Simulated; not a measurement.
**CH2F2GaSi (charge +1): density, localisation and related maps**

Input

```
crystal:
  periodic: [false, false, false]
  atoms:
    - {symbol: C, position_ang: [-0.246645, 0.823035, 0.718835]}
    - {symbol: F, position_ang: [-1.840070, -0.115851, -1.030164]}
    - {symbol: F, position_ang: [-0.883904, -2.746366, 0.303131]}
    - {symbol: Ga, position_ang: [-0.650247, -1.057699, 0.421628]}
    - {symbol: Si, position_ang: [-1.399223, 1.554240, -0.669853]}
    - {symbol: H, position_ang: [-0.503572, 1.126652, 1.751816]}
    - {symbol: H, position_ang: [0.833912, 1.023413, 0.586329]}
basis:
  gaussian:
    orbitals: def2-TZVPD
hamiltonian:
  xc: pbe0
total_charge: 1
output: {forces: true, orbitals: {seedname: orbitals}}
```

Run with:

```sh
dft run input.yaml --threads 2 --pin off --max-ram 4350MiB --events-out events.jsonl --progress --plain --runs-dir runs
```

Geometry: B3LYP-D3(BJ)/def2-SVP.

These are results of an electronic-structure code, isolated molecule in a Gaussian basis; Kohn-Sham density functional theory, functional PBE0, not measurements.

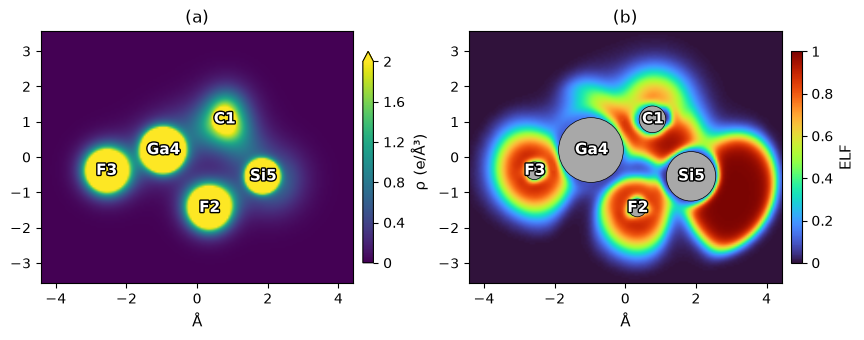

Figure 1. (a) total electron density; (b) ELF on the plane of atoms C1, Ga4 and F3. Grey discs cover the atomic cores in the ELF map.

**Describe what can be read from this map.**

The section cuts through C, F, Ga and Si sites. Ga–F (1.71 Å): ρ is about 1 e/Å³ halfway; the ELF peaks at about 0.80 in the valence shell of F, 0.6 Å from its nucleus, and is about 0.15 at the midpoint. Si–F (1.76 Å): ρ at the midpoint is about 0.79 e/Å³; the ELF peaks at about 0.85 in the valence shell of F, 0.5 Å from its nucleus, and is about 0.50 at the midpoint. C–Ga (1.95 Å): ρ at the midpoint is about 0.8 e/Å³; the ELF peaks at about 0.85 in the valence shell of C, 0.7 Å from its nucleus, and is about 0.55 at the midpoint. C–Si (1.95 Å): the density is about 0.87 e/Å³ at the midpoint; the ELF peaks at about 0.95 between the atoms, as expected for a covalent bond. The ELF also peaks beside F2, Si5 and F3, away from the bonds: lone-pair regions.

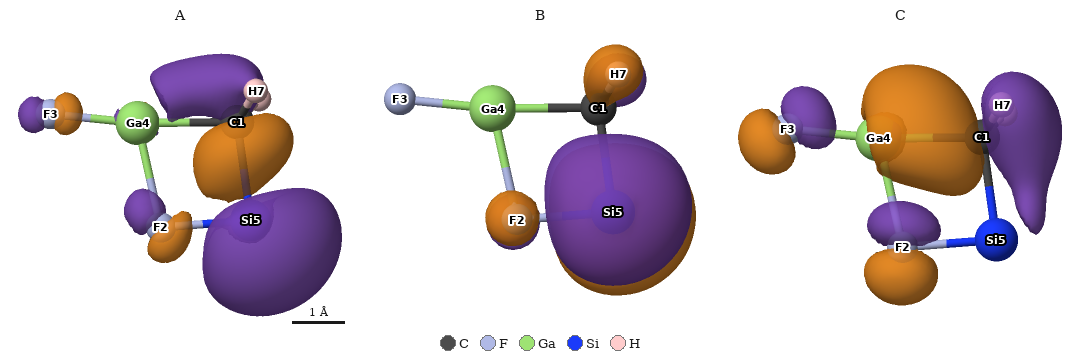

Figure 2. Three frontier orbitals at ±0.1 Å⁻³ᐟ² (orange and purple are the two phases), in no order.

**Which picture is the HOMO−1, the HOMO and the LUMO?**

C is the HOMO−1 (−15.64 eV). Its weight (Hirshfeld) is mainly on C1 (about 35 %), Ga4 (about 25 %), F2 (about 15 %) and F3 (about 10 %). A is the HOMO (−12.88 eV). By Hirshfeld shares it lies mainly on Si5 (about 65 %), C1 (about 20 %) and Ga4 (about 5 %). B is the LUMO (−7.98 eV). It lies mainly on Si5 (about 80 %) and C1 (about 5 %).

**What is the HOMO–LUMO gap?**

4.90 eV between the orbital energies.

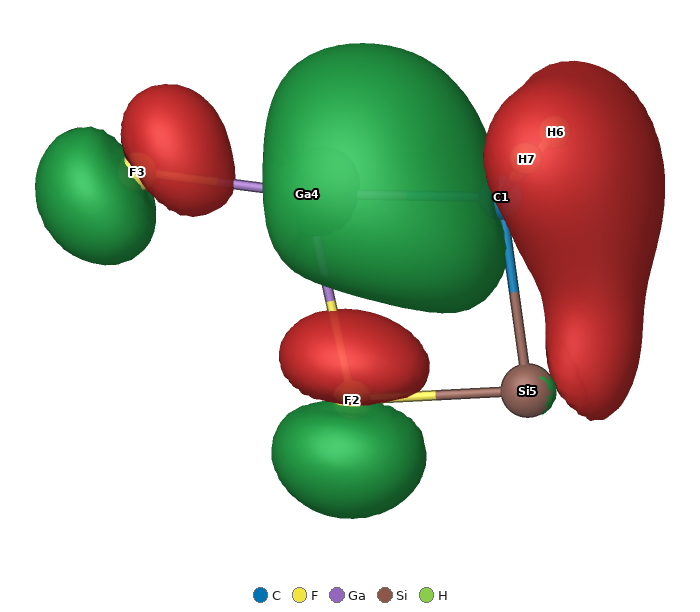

Figure 3. The HOMO−1 at ±0.08 Å⁻³ᐟ² (green and red are the two phases), seen at a tilt.

**Describe this orbital and give its energy.**

Its weight (Hirshfeld) is mainly on C1 (about 35 %), Ga4 (about 25 %), F2 (about 15 %) and F3 (about 10 %). Its energy is −15.64 eV.

Run time: the run behind this (7 atoms in its input) took 7.8 s (wall time) on 2 threads of Intel Xeon Platinum 8375C (Ice Lake). The host was shared, so the time is rough. The program was a development build.
